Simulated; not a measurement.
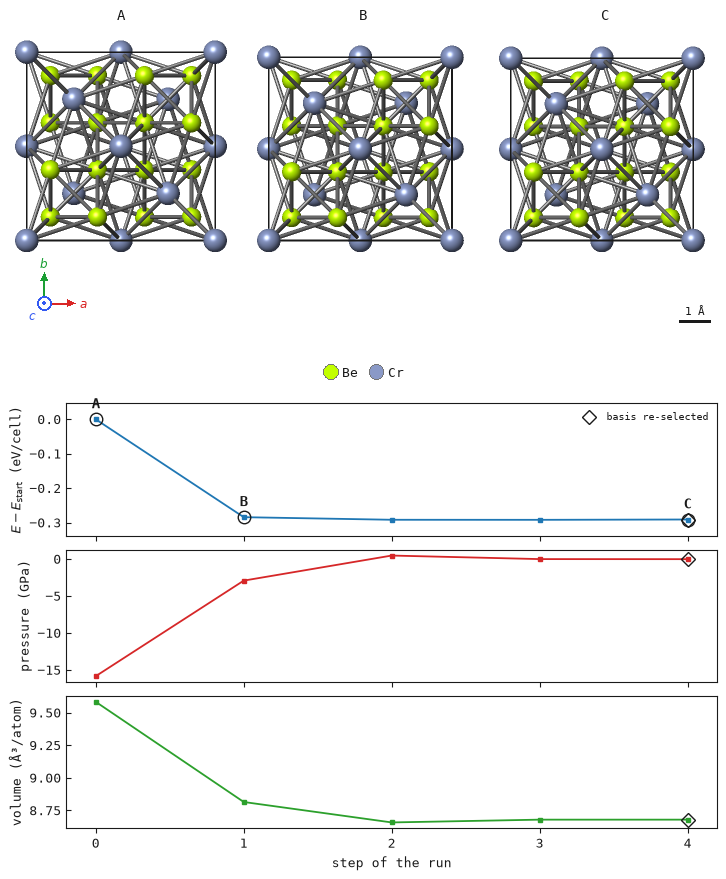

Frames of a relaxation of solid Be2Cr (built on the cubic Laves (C15) type), marked on the history of the run. The picture is a ball-and-stick view of the conventional cell (4 times the calculation's cell), seen along the c axis. Lengths and directions refer to the drawn axes.

Case: cubic Laves (C15) type (Fd-3m, No. 227).

These are results of an electronic-structure code, DFT r2SCAN, scalar-relativistic, plane waves, PAW, not measurements.

Input
```yaml
crystal:
  lattice:
    - [0.0, 3.0635004202, 3.0635004202]
    - [3.0635004202, 0.0, 3.0635004202]
    - [3.0635004202, 3.0635004202, 0.0]
  atoms:
    - { symbol: Be, position: [0.625, 0.625, 0.625] }
    - { symbol: Be, position: [0.125, 0.625, 0.625] }
    - { symbol: Be, position: [0.625, 0.625, 0.125] }
    - { symbol: Be, position: [0.625, 0.125, 0.625] }
    - { symbol: Cr, position: [0.0, 0.0, 0.0], spin: 2.51 }
    - { symbol: Cr, position: [0.25, 0.25, 0.25], spin: 2.51 }
basis:
  ecutwfc: 500
kpoints:
  mp_grid: { grid: [10, 10, 10] }
hamiltonian:
  xc: r2scan
scf:
  occupations: { method: gaussian, width: 0.1 }
output:
  forces: true
  stress: true
  eigenvalues: true
  populations: true
magnetization:
  spin_polarized: true
relax:
  adjacent_minimum: "off"
  f_tol: 0.01
  max_steps: 80
  cell: { stress_tol: 0.05 }
```

Run as
```bash
dft run input.yaml --threads 1 --pin off --max-ram 2560MiB --backend cpu --events-out ev --progress --plain --runs-dir out
```

> What happens along the run?

The energy falls by 0.291 eV per cell of the calculation in 3 accepted moves (4 points after the start). All forces vanish by symmetry, so only the cell relaxes. Pressure: −15.83 GPa at the start and −0.02 GPa at the end. At 1 point the geometry stayed and the basis and grid were re-selected for the new cell (energy shift of 0.9 meV per cell of the calculation at most each time). The atoms keep their places relative to the cell (all moves are under 0.005 Å). The drawn cell changes as follows: a = b = c 6.127 → 5.928 Å (−3.2 %); the volume changes by −9.4 %. Near-neighbour distances that change, for instance: Cr5–Cr6 2.653 → 2.567 Å, Be1–Cr5 2.540 → 2.458 Å, Be1–Be2 2.166 → 2.096 Å. The space group stays Fd-3m (No. 227). The program noted that the starting moments weren't kept. From step 0 to 1: volume −8.0 %, energy −0.284 eV per cell of the calculation. From step 1 to 4: volume −1.5 %, energy −6.8 meV per cell of the calculation.

| step | E − E(0), meV/atom | pressure, GPa | volume, Å³/atom | note |
| --- | --- | --- | --- | --- |
| 0 | 0.00 | -15.83 | 9.584 |  |
| 1 | -47.35 | -2.92 | 8.815 |  |
| 2 | -48.61 | 0.47 | 8.658 |  |
| 3 | -48.64 | -0.01 | 8.679 |  |
| 4 | -48.48 | -0.02 | 8.679 | same geometry, new basis |

Timing: the r2SCAN cell relaxation behind this (6 atoms in its input) needed 2.9 min of wall time on one thread of Arm Neoverse V1, with a peak memory of 0.6 GiB. The host was shared, so the time is rough. The program was a development build.
